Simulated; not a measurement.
# Hf₂CF₂ MXene monolayer from above and from the side

Hf₂CF₂ MXene monolayer; a = 3.260 Å in the plane. This is the relaxed structure, by PBE with D4 dispersion.

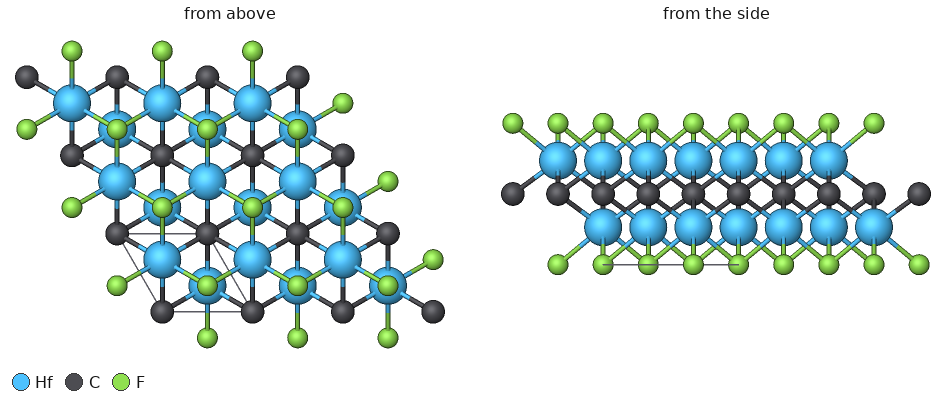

From bottom to top the planes hold F, Hf, C, Hf, F, and the layer measures 5.10 Å from the lowest to the highest nuclei. Around each Hf lie three C and three F, at the corners of an octahedron, 2.23–2.32 Å away. Seen from above, the upper and lower neighbours of Hf show at different places, turned by about 60°, which tells the octahedron from a prism.

The run (cell relaxation, PBE-D4, Hf2CF2, 5 atoms, k-mesh 12×12×1, cutoff 420 eV) took 32 s on 4 threads of Intel Xeon Platinum 8488C (Sapphire Rapids), shared host.
